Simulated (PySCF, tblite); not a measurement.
# C₅H₇N: dynamics, then NMR shifts and electronic excitations on frames

Aim: move C₅H₇N (`[H]/N=C/C=C\C=C`) away from its starting geometry and see how NMR shifts and electronic excitations follow the geometry.

Computed with tblite 0.8.0 and PySCF 2.14.0, with density-fitted response routines of our own, on a single molecule in the gas phase. Atoms count from 0, in the outputs and in this text.

### 1 The starting structure

13 atoms, charge 0, multiplicity 1; geometry from: GFN2-xTB.

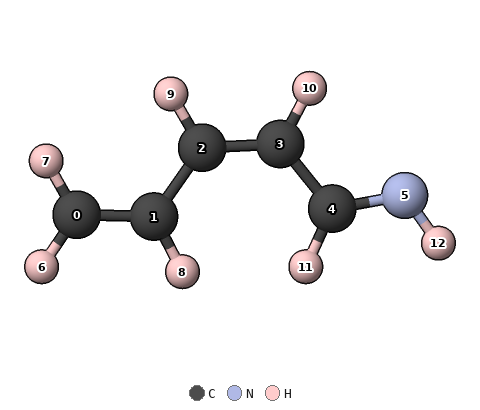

The starting geometry (carbon dark grey, nitrogen light blue, hydrogen pink), atoms numbered; sticks join atoms by distance.

### 2 Dynamics with GFN2-xTB

What the job is given:

```
{"job": {"kind": "md", "xc": "GFN2-xTB", "basis": "xTB", "temperature": 600, "steps": 2000, "every": 50, "frames": 5}, "charge": 0, "multiplicity": 1}
C     -2.473930    -0.766129    -0.239154
C     -1.157452    -0.567741    -0.204088
C     -0.562477     0.645168     0.297247
C      0.749514     0.931336     0.372300
C      1.841345     0.078812    -0.035399
N      3.027991     0.495653     0.099181
H     -2.902174    -1.678774    -0.616590
H     -3.167023    -0.018576     0.111089
H     -0.495217    -1.341910    -0.564001
H     -1.268095     1.390462     0.644686
H      1.067686     1.883949     0.772159
H      1.580941    -0.903672    -0.449327
H      3.754502    -0.148092    -0.205831
```

Level: GFN2-xTB Langevin dynamics, gas phase.

The run is started by

```bash
> OMP_NUM_THREADS=1 python probes_run.py task.json out
```

The driver reads the jobs from task.json and runs them one after another.

The program printed:

```text
t/fs     T/K      E/eV
    0.0   500.1   -465.30486
   25.0   441.0   -464.71198
   50.0   699.5   -464.88245
   75.0   390.2   -464.36597
  100.0   418.3   -464.24519
  125.0   537.7   -464.58638
  150.0   493.5   -464.24825
  175.0   550.4   -464.16311
  200.0   587.0   -464.32287
  225.0   550.0   -464.10927
  250.0   722.6   -464.62819
  275.0   429.5   -464.41862
  300.0   475.7   -464.55914
  325.0   558.8   -464.56301
  350.0   377.3   -464.44508
  375.0   577.5   -464.47877
  400.0   575.1   -464.06541
  425.0   909.6   -464.24894
  450.0   880.5   -464.23279
  475.0   663.8   -464.11835
  500.0   563.7   -464.26030
  525.0   804.7   -464.55214
  550.0   784.9   -464.57426
  575.0   621.9   -464.46620
  600.0   565.1   -464.40263
  625.0   511.9   -464.41116
  650.0   453.4   -463.92434
  675.0   659.3   -464.50647
  700.0   656.2   -464.62085
  725.0   473.7   -464.30968
  750.0   737.4   -464.60718
  775.0   498.8   -464.35637
  800.0   546.4   -464.37358
  825.0   576.8   -464.33994
  850.0   407.8   -464.49830
  875.0   614.0   -464.96541
  900.0   425.2   -464.66686
  925.0   337.5   -464.35038
  950.0   367.3   -464.44228
  975.0   381.0   -464.49998
 1000.0   521.7   -464.68690
```

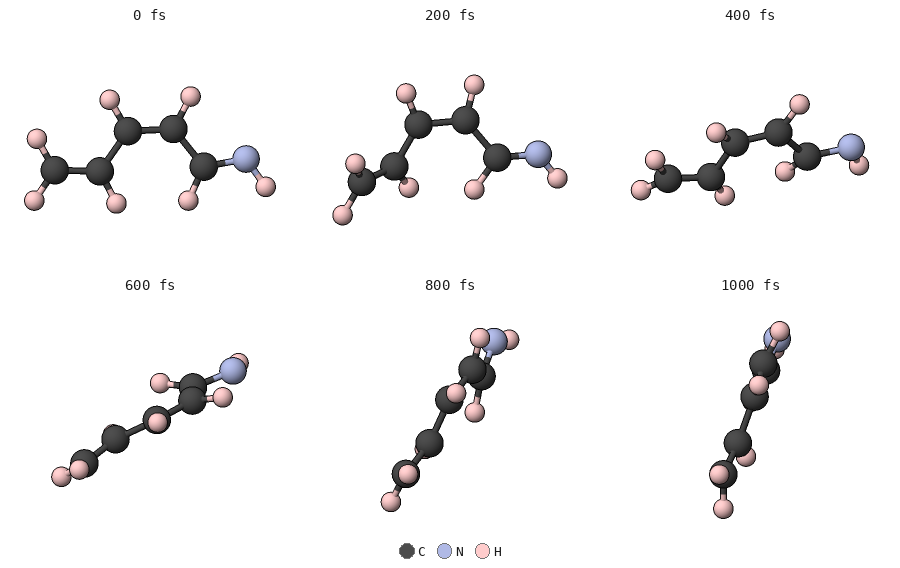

Frames of the run.

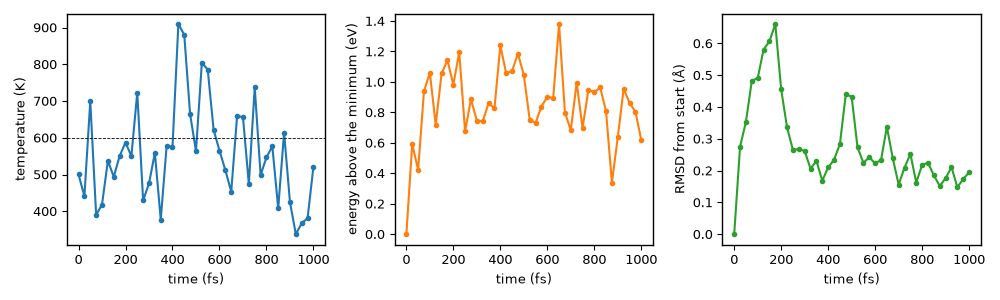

Temperature, potential energy and distance from the start.

Positions (Å) and forces (eV/Å) at 1000 fs:

```xyz
13

C    -1.758   -3.244    1.422    0.815   -1.303   -0.555
C    -1.413   -2.082    0.922    1.420    1.670   -0.277
C    -1.200   -0.792    1.611   -0.840   -0.794   -0.440
C    -1.025    0.404    1.069    1.776    1.310   -2.290
C    -0.761    0.638   -0.389   -1.337   -0.226    2.092
N    -0.524    1.778   -0.840    0.427    0.844   -0.643
H    -1.543   -4.097    0.794   -0.498   -0.159   -0.183
H    -1.981   -3.557    2.396   -0.599    0.374    1.206
H    -1.009   -2.147   -0.099   -0.478    0.473    0.308
H    -1.238   -0.732    2.667   -0.279   -0.689    1.015
H    -0.744    1.309    1.613   -0.464   -0.477    0.224
H    -0.960   -0.177   -1.022   -0.059   -1.422   -0.763
H    -0.443    1.752   -1.865    0.116    0.398    0.306
```

### 3 Shielding tensors: 250 fs, PBE0/pcSseg-1

What the job is given:

```
{"job": {"kind": "nmr", "xc": "PBE0", "basis": "pcSseg-1", "pop": false}, "charge": 0, "multiplicity": 1}
C     -2.820100    -1.103300     0.199300
C     -1.683700    -0.504400    -0.102500
C     -1.094000     0.475000     0.873800
C      0.249700     0.677900     0.689200
C      1.208300     0.184400    -0.267100
N      2.408300     0.432800     0.053400
H     -3.127000    -1.948000    -0.426500
H     -3.393600    -0.735000     1.004700
H     -1.129800    -0.715800    -0.940800
H     -1.628900     0.889000     1.676500
H      0.672900     1.365200     1.514500
H      0.933400    -0.224100    -1.201200
H      3.085000     0.133800    -0.579800
```

Method: GIAO PBE0/pcSseg-1 NMR shielding, non-relativistic, gas phase.

The program printed:

```text
coarse grid: 10832 points
cycle   1  E = -248.9867593594  dE =  7.863e-01  |g| = 4.364e-01  |ddm| = 3.312e+00
cycle   2  E = -248.9436962877  dE =  4.306e-02  |g| = 6.320e-01  |ddm| = 1.134e+00
cycle   3  E = -249.0311447847  dE = -8.745e-02  |g| = 1.371e-01  |ddm| = 7.199e-01
cycle   4  E = -249.0357298310  dE = -4.585e-03  |g| = 3.005e-02  |ddm| = 1.415e-01
cycle   5  E = -249.0359409977  dE = -2.112e-04  |g| = 1.105e-02  |ddm| = 4.209e-02
cycle   6  E = -249.0359698833  dE = -2.889e-05  |g| = 3.481e-03  |ddm| = 1.134e-02
cycle   7  E = -249.0359727518  dE = -2.868e-06  |g| = 8.593e-04  |ddm| = 3.192e-03
final grid: 104640 points
cycle   8  E = -249.0711760790  dE = -2.940e-05  |g| = 6.960e-03  |ddm| = 2.662e-02
cycle   9  E = -249.0711744968  dE =  1.582e-06  |g| = 7.568e-03  |ddm| = 1.338e-02
cycle  10  E = -249.0711878285  dE = -1.333e-05  |g| = 1.743e-03  |ddm| = 7.500e-03
cycle  11  E = -249.0711885970  dE = -7.686e-07  |g| = 2.338e-04  |ddm| = 1.629e-03
cycle  12  E = -249.0711886076  dE = -1.052e-08  |g| = 1.278e-04  |ddm| = 3.300e-04
cycle  13  E = -249.0711886116  dE = -4.082e-09  |g| = 2.469e-05  |ddm| = 1.171e-04
cycle  14  E = -249.0711886118  dE = -1.257e-10  |g| = 9.353e-06  |ddm| = 2.848e-05
converged SCF energy = -249.0711886118

GIAO shielding tensors (ppm)
atom      isotropic    diamagn.    paramagn.     s11        s22        s33       span
  0 C       63.155     253.721    -190.566    -50.904     78.253    162.116    213.020
  1 C       38.115     256.051    -217.936    -89.102     45.991    157.457    246.559
  2 C       29.482     258.156    -228.674   -102.397     48.856    141.986    244.383
  3 C       31.012     253.252    -222.240    -77.238     48.782    121.493    198.732
  4 C       19.336     249.931    -230.595    -94.494     13.708    138.794    233.287
  5 N     -125.636     316.639    -442.275   -535.397    -89.403    247.891    783.287
  6 H       25.915      28.562      -2.647     23.092     24.883     29.771      6.679
  7 H       26.191      30.833      -4.642     22.645     25.863     30.065      7.420
  8 H       24.774      35.493     -10.718     20.210     24.219     29.894      9.683
  9 H       24.373      33.897      -9.524     19.258     25.364     28.496      9.237
 10 H       24.154      29.888      -5.734     21.651     22.212     28.598      6.946
 11 H       22.929      32.597      -9.667     19.806     21.576     27.406      7.600
 12 H       19.647      32.089     -12.442      5.949     26.117     26.876     20.928
```

It took 31 s on 1 thread of Intel Xeon at 2.50GHz, shared host; peak memory 0.65 GiB.

Shifts follow as δ = σ(reference) − σ, with reference shieldings (ppm) from runs at the same level and on the same kind of geometry: 1H TMS 31.72, 13C TMS 186.9, 15N NH3 267.7. The references are single molecules in the gas phase, so shifts against H2O, NH3, PH3, H3PO4 or CFCl3 are not on the usual liquid scales and can be off by tens of ppm. Each atom is listed at this fixed geometry, with no averaging over motion; a spectrum would average atoms that exchange fast.

```
atoms                          environment  σ (ppm)  δ (ppm)
   C4             carbon bonded to C, N, H     19.3    167.6
   C2              carbon bonded to 2 C, H     29.5    157.4
   C3              carbon bonded to 2 C, H     31.0    155.9
   C1              carbon bonded to 2 C, H     38.1    148.8
   C0              carbon bonded to C, 2 H     63.2    123.8
  H12   hydrogen on a nitrogen bonded to C    19.65    12.07
  H11  hydrogen on a carbon bonded to C, N    22.93     8.79
  H10   hydrogen on a carbon bonded to 2 C    24.15     7.56
   H9   hydrogen on a carbon bonded to 2 C    24.37     7.34
   H8   hydrogen on a carbon bonded to 2 C    24.77     6.94
   H6     hydrogen on a carbon bonded to C    25.92     5.80
   H7     hydrogen on a carbon bonded to C    26.19     5.53
   N5              nitrogen bonded to C, H   -125.6    393.4
```

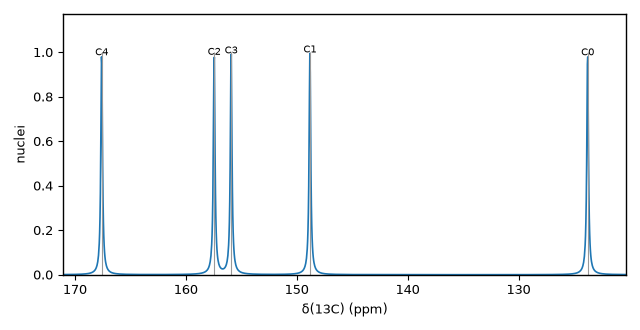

13C lines at the computed shifts, without couplings. Lines are broadened to a width of 0.18 ppm (Lorentzian).

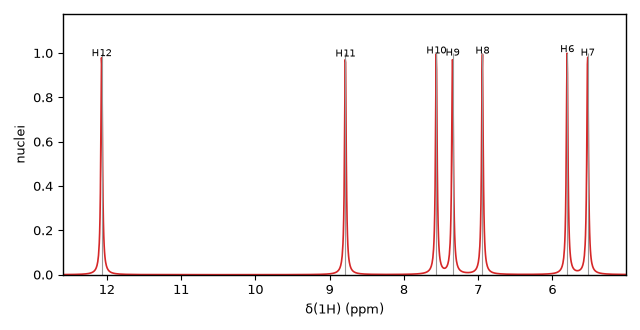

1H lines at the computed shifts, without couplings. Lines are broadened to a width of 0.03 ppm (Lorentzian).

### 4 Excited states and response: 250 fs, PBE0/def2-SVPD

Settings changed since step 3:

```diff
@@ -1,2 +1,2 @@
-{"job": {"kind": "nmr", "xc": "PBE0", "basis": "pcSseg-1", "pop": false}, "charge": 0, "multiplicity": 1}
+{"job": {"kind": "uv", "xc": "PBE0", "basis": "def2-SVPD", "nstates": 5, "ntriplets": 0}, "charge": 0, "multiplicity": 1}
 C     -2.820100    -1.103300     0.199300
```

Method: TDDFT PBE0/def2-SVPD, vertical, gas phase, core orbitals frozen in the response.

The program printed:

```text
coarse grid: 10832 points
cycle   1  E = -248.8529432041  dE =  7.297e-01  |g| = 4.158e-01  |ddm| = 6.188e+00
cycle   2  E = -248.8069168732  dE =  4.603e-02  |g| = 6.226e-01  |ddm| = 3.149e+00
cycle   3  E = -248.8948605863  dE = -8.794e-02  |g| = 1.301e-01  |ddm| = 2.289e+00
cycle   4  E = -248.8991167337  dE = -4.256e-03  |g| = 2.977e-02  |ddm| = 3.143e-01
cycle   5  E = -248.8993311641  dE = -2.144e-04  |g| = 1.163e-02  |ddm| = 1.003e-01
cycle   6  E = -248.8993649312  dE = -3.377e-05  |g| = 3.139e-03  |ddm| = 2.493e-02
cycle   7  E = -248.8993673054  dE = -2.374e-06  |g| = 7.855e-04  |ddm| = 6.235e-03
final grid: 104640 points
cycle   8  E = -248.9340503344  dE = -2.864e-05  |g| = 6.647e-03  |ddm| = 1.513e-01
cycle   9  E = -248.9340477022  dE =  2.632e-06  |g| = 7.548e-03  |ddm| = 4.072e-02
cycle  10  E = -248.9340615944  dE = -1.389e-05  |g| = 1.755e-03  |ddm| = 2.304e-02
cycle  11  E = -248.9340623898  dE = -7.954e-07  |g| = 2.272e-04  |ddm| = 3.895e-03
cycle  12  E = -248.9340623998  dE = -1.004e-08  |g| = 1.272e-04  |ddm| = 7.868e-04
cycle  13  E = -248.9340624040  dE = -4.153e-09  |g| = 2.384e-05  |ddm| = 2.359e-04
cycle  14  E = -248.9340624041  dE = -1.230e-10  |g| = 9.115e-06  |ddm| = 6.506e-05
converged SCF energy = -248.9340624041

Static polarisability (au): isotropic 77.629, principal 44.897 61.085 126.903

Singlet excitations
state   eV       nm        f      main configurations
  1   4.3501    285.0   0.00176   H-1->L 0.96
  2   4.7938    258.6   0.47611   H->L 0.92
  3   5.9491    208.4   0.24001   H->L+1 0.76, H-2->L 0.16
  4   6.2575    198.1   0.00314   H-3->L 0.82, H-2->L 0.11
  5   6.5452    189.4   0.00013   H-1->L+1 0.92
```

Run time: 42 s. Hardware: 1 thread of Intel Xeon at 2.50GHz, shared host; peak memory 0.75 GiB.

Frontier orbitals and where they lie:

```
orbital     eV                       atoms
 HOMO−3  -9.56   C3 22 %, C2 19 %, C1 17 %
 HOMO−2  -8.99   C1 26 %, C0 17 %, C2 16 %
 HOMO−1  -7.69   N5 65 %, C4 15 %, H12 8 %
   HOMO  -6.78   C3 22 %, C0 21 %, C2 18 %
   LUMO  -1.64   N5 23 %, C2 20 %, C4 16 %
 LUMO+1   0.05   C1 24 %, C0 22 %, C4 12 %
 LUMO+2   0.94  C4 20 %, H11 20 %, H8 13 %
```

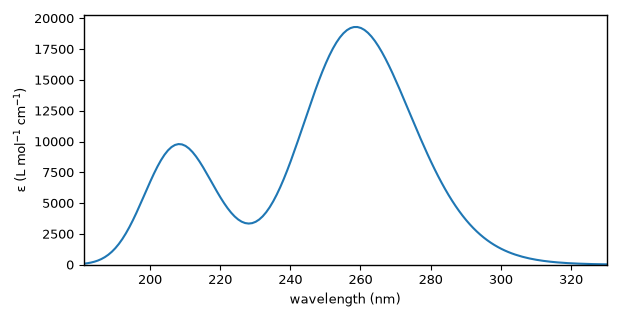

Absorption spectrum: each of the 5 states is a Gaussian band of 0.4 eV half-width at 1/e. Beyond the last state computed it falls off for lack of states.

Ground-state properties from the same run:

```
           property  computed
  dipole moment (D)      1.94
polarisability (Å³)     11.50
 HOMO–LUMO gap (eV)      5.14
      −ε(HOMO) (eV)      6.78
```

### 5 Shielding tensors: 425 fs, PBE0/pcSseg-1

What the job is given:

```
{"job": {"kind": "nmr", "xc": "PBE0", "basis": "pcSseg-1", "pop": false}, "charge": 0, "multiplicity": 1}
C     -3.340500    -1.312900     0.388700
C     -2.000600    -1.063600     0.528300
C     -1.297000    -0.359700     1.686500
C     -0.198600     0.337800     1.484900
C      0.696700     0.279000     0.314400
N      1.859700     0.780800     0.707400
H     -3.646900    -1.894900    -0.573300
H     -4.138800    -1.100600     1.095200
H     -1.422800    -1.344300    -0.328100
H     -1.914300    -0.310500     2.545000
H      0.469900     0.784900     2.293800
H      0.414400    -0.366600    -0.517200
H      2.601200     0.757300     0.066200
```

With the program's defaults for keys left out, this is: GIAO PBE0/pcSseg-1 NMR shielding, non-relativistic, gas phase.

The program printed:

```text
coarse grid: 10832 points
cycle   1  E = -248.9812623040  dE =  5.639e-01  |g| = 4.042e-01  |ddm| = 3.226e+00
cycle   2  E = -248.9261451259  dE =  5.512e-02  |g| = 6.484e-01  |ddm| = 9.545e-01
cycle   3  E = -249.0190780805  dE = -9.293e-02  |g| = 1.410e-01  |ddm| = 6.190e-01
cycle   4  E = -249.0239571614  dE = -4.879e-03  |g| = 3.398e-02  |ddm| = 1.489e-01
cycle   5  E = -249.0242212150  dE = -2.641e-04  |g| = 1.374e-02  |ddm| = 4.504e-02
cycle   6  E = -249.0242668319  dE = -4.562e-05  |g| = 3.651e-03  |ddm| = 1.289e-02
cycle   7  E = -249.0242699726  dE = -3.141e-06  |g| = 1.138e-03  |ddm| = 3.343e-03
final grid: 104640 points
cycle   8  E = -249.0599824499  dE = -2.615e-05  |g| = 5.990e-03  |ddm| = 2.366e-02
cycle   9  E = -249.0599831465  dE = -6.966e-07  |g| = 5.901e-03  |ddm| = 1.057e-02
cycle  10  E = -249.0599918231  dE = -8.677e-06  |g| = 8.966e-04  |ddm| = 5.108e-03
cycle  11  E = -249.0599919913  dE = -1.682e-07  |g| = 3.241e-04  |ddm| = 9.029e-04
cycle  12  E = -249.0599920155  dE = -2.417e-08  |g| = 7.021e-05  |ddm| = 3.230e-04
cycle  13  E = -249.0599920166  dE = -1.128e-09  |g| = 2.860e-05  |ddm| = 8.618e-05
cycle  14  E = -249.0599920168  dE = -1.853e-10  |g| = 9.436e-06  |ddm| = 2.845e-05
converged SCF energy = -249.0599920168

GIAO shielding tensors (ppm)
atom      isotropic    diamagn.    paramagn.     s11        s22        s33       span
  0 C       50.425     250.962    -200.537    -61.484     58.762    153.997    215.481
  1 C       34.936     257.933    -222.997    -87.989     40.487    152.310    240.298
  2 C       50.543     251.855    -201.312    -48.106     49.062    150.672    198.779
  3 C       28.977     252.777    -223.800    -53.242     34.147    106.026    159.268
  4 C       -0.230     251.874    -252.104   -114.050    -22.748    136.108    250.158
  5 N     -148.725     318.707    -467.432   -534.807   -138.012    226.643    761.450
  6 H       24.676      26.858      -2.182     22.612     23.241     28.174      5.562
  7 H       25.401      28.558      -3.156     22.540     25.319     28.344      5.804
  8 H       24.374      35.149     -10.775     20.975     22.744     29.403      8.429
  9 H       25.205      30.882      -5.676     22.648     24.422     28.547      5.899
 10 H       23.080      29.393      -6.313     20.937     21.404     26.900      5.963
 11 H       21.892      32.112     -10.220     18.977     21.295     25.404      6.427
 12 H       18.959      33.611     -14.652      5.490     25.492     25.894     20.403
```

It took 30 s on 1 thread of Intel Xeon at 2.50GHz, shared host; peak memory 0.7 GiB.

This run: δ C4 187.2, C3 157.9, C1 152.0, C0 136.5, H12 12.76, H11 9.82 ppm.

### 6 Ultraviolet spectrum: 425 fs, PBE0/def2-SVPD

Settings changed since step 5:

```diff
@@ -1,2 +1,2 @@
-{"job": {"kind": "nmr", "xc": "PBE0", "basis": "pcSseg-1", "pop": false}, "charge": 0, "multiplicity": 1}
+{"job": {"kind": "uv", "xc": "PBE0", "basis": "def2-SVPD", "nstates": 5, "ntriplets": 0}, "charge": 0, "multiplicity": 1}
 C     -3.340500    -1.312900     0.388700
```

With the program's defaults for keys left out, this is: TDDFT PBE0/def2-SVPD, vertical, gas phase, core orbitals frozen in the response.

The program printed:

```text
coarse grid: 10832 points
cycle   1  E = -248.8474476767  dE =  5.090e-01  |g| = 3.875e-01  |ddm| = 5.763e+00
cycle   2  E = -248.7904405264  dE =  5.701e-02  |g| = 6.390e-01  |ddm| = 2.128e+00
cycle   3  E = -248.8836075763  dE = -9.317e-02  |g| = 1.329e-01  |ddm| = 1.443e+00
cycle   4  E = -248.8880835308  dE = -4.476e-03  |g| = 3.311e-02  |ddm| = 3.182e-01
cycle   5  E = -248.8883443100  dE = -2.608e-04  |g| = 1.367e-02  |ddm| = 1.034e-01
cycle   6  E = -248.8883912384  dE = -4.693e-05  |g| = 3.343e-03  |ddm| = 2.588e-02
cycle   7  E = -248.8883939559  dE = -2.717e-06  |g| = 1.004e-03  |ddm| = 5.649e-03
final grid: 104640 points
cycle   8  E = -248.9235929089  dE = -2.597e-05  |g| = 5.703e-03  |ddm| = 8.441e-02
cycle   9  E = -248.9235931426  dE = -2.337e-07  |g| = 5.780e-03  |ddm| = 2.700e-02
cycle  10  E = -248.9236018234  dE = -8.681e-06  |g| = 9.832e-04  |ddm| = 1.305e-02
cycle  11  E = -248.9236020359  dE = -2.125e-07  |g| = 2.948e-04  |ddm| = 2.041e-03
cycle  12  E = -248.9236020569  dE = -2.101e-08  |g| = 5.487e-05  |ddm| = 7.173e-04
cycle  13  E = -248.9236020575  dE = -6.473e-10  |g| = 2.770e-05  |ddm| = 1.657e-04
converged SCF energy = -248.9236020575

Static polarisability (au): isotropic 80.351, principal 45.685 62.143 133.225

Singlet excitations
state   eV       nm        f      main configurations
  1   4.3161    287.3   0.00363   H-1->L 0.93
  2   4.6614    266.0   0.40170   H->L 0.91
  3   5.8320    212.6   0.27165   H->L+1 0.68, H-2->L 0.23
  4   6.0771    204.0   0.00712   H-3->L 0.89
  5   6.3228    196.1   0.01192   H-1->L+1 0.60, H-2->L 0.18, H->L+1 0.08
```

Wall time 40 s (1 thread of Intel Xeon at 2.50GHz, shared host); peak memory 0.75 GiB.

In short: HOMO -6.93 eV, LUMO -1.82 eV; lowest singlet 4.32 eV.

### 7 NMR shieldings: 625 fs, PBE0/pcSseg-1

What the job is given:

```
{"job": {"kind": "nmr", "xc": "PBE0", "basis": "pcSseg-1", "pop": false}, "charge": 0, "multiplicity": 1}
C     -2.630000    -2.392400     1.096200
C     -1.954800    -1.315700     0.795000
C     -0.899900    -0.822400     1.596300
C     -0.055100     0.172900     1.183800
C      0.074000     1.064500    -0.009800
N      1.274500     1.486800    -0.107500
H     -3.583600    -2.553200     0.559900
H     -2.439300    -2.866600     1.991000
H     -2.207700    -0.820100    -0.105100
H     -0.678900    -1.391800     2.570900
H      0.661200     0.344800     1.991400
H     -0.835700     0.941800    -0.742300
H      1.439600     2.071200    -0.893700
```

Level: GIAO PBE0/pcSseg-1 NMR shielding, non-relativistic, gas phase.

The program printed:

```text
coarse grid: 10832 points
cycle   1  E = -248.9771870788  dE =  7.495e-01  |g| = 4.523e-01  |ddm| = 3.302e+00
cycle   2  E = -248.9252720510  dE =  5.192e-02  |g| = 6.738e-01  |ddm| = 1.058e+00
cycle   3  E = -249.0251292116  dE = -9.986e-02  |g| = 1.453e-01  |ddm| = 6.662e-01
cycle   4  E = -249.0302028126  dE = -5.074e-03  |g| = 3.004e-02  |ddm| = 1.422e-01
cycle   5  E = -249.0303903682  dE = -1.876e-04  |g| = 1.365e-02  |ddm| = 4.246e-02
cycle   6  E = -249.0304371730  dE = -4.680e-05  |g| = 3.343e-03  |ddm| = 1.400e-02
cycle   7  E = -249.0304396575  dE = -2.484e-06  |g| = 1.091e-03  |ddm| = 3.191e-03
final grid: 104640 points
cycle   8  E = -249.0650757511  dE = -2.699e-05  |g| = 6.677e-03  |ddm| = 3.165e-02
cycle   9  E = -249.0650734400  dE =  2.311e-06  |g| = 7.397e-03  |ddm| = 1.297e-02
cycle  10  E = -249.0650866329  dE = -1.319e-05  |g| = 1.712e-03  |ddm| = 7.384e-03
cycle  11  E = -249.0650874168  dE = -7.839e-07  |g| = 2.081e-04  |ddm| = 1.618e-03
cycle  12  E = -249.0650874238  dE = -7.077e-09  |g| = 1.279e-04  |ddm| = 2.954e-04
cycle  13  E = -249.0650874279  dE = -4.061e-09  |g| = 2.763e-05  |ddm| = 1.248e-04
cycle  14  E = -249.0650874281  dE = -1.560e-10  |g| = 1.052e-05  |ddm| = 3.346e-05
converged SCF energy = -249.0650874281

GIAO shielding tensors (ppm)
atom      isotropic    diamagn.    paramagn.     s11        s22        s33       span
  0 C       62.746     251.560    -188.813    -47.365     75.480    160.123    207.488
  1 C       45.598     255.985    -210.387    -79.002     49.437    166.359    245.361
  2 C       34.564     257.829    -223.264    -82.794     57.619    128.868    211.663
  3 C       31.454     254.297    -222.843    -68.415     36.794    125.984    194.399
  4 C       16.768     253.978    -237.210    -86.215      7.503    129.016    215.232
  5 N     -104.187     318.993    -423.180   -455.460   -103.952    246.852    702.312
  6 H       25.906      27.446      -1.539     23.547     24.699     29.473      5.925
  7 H       26.993      31.113      -4.120     23.196     27.121     30.662      7.467
  8 H       24.902      34.276      -9.374     21.577     23.568     29.562      7.985
  9 H       23.826      30.847      -7.021     21.601     22.537     27.340      5.739
 10 H       25.140      31.746      -6.606     22.079     23.072     30.270      8.191
 11 H       21.102      29.106      -8.004     19.413     21.016     22.878      3.465
 12 H       20.498      31.816     -11.318     10.509     25.391     25.594     15.085
```

Run time: 30 s. Hardware: 1 thread of Intel Xeon at 2.50GHz, shared host; peak memory 0.7 GiB.

In short: δ C4 170.2, C3 155.5, C2 152.4, C1 141.3, H12 11.22, H11 10.61 ppm.

(Part 1 of 2 ends here.)
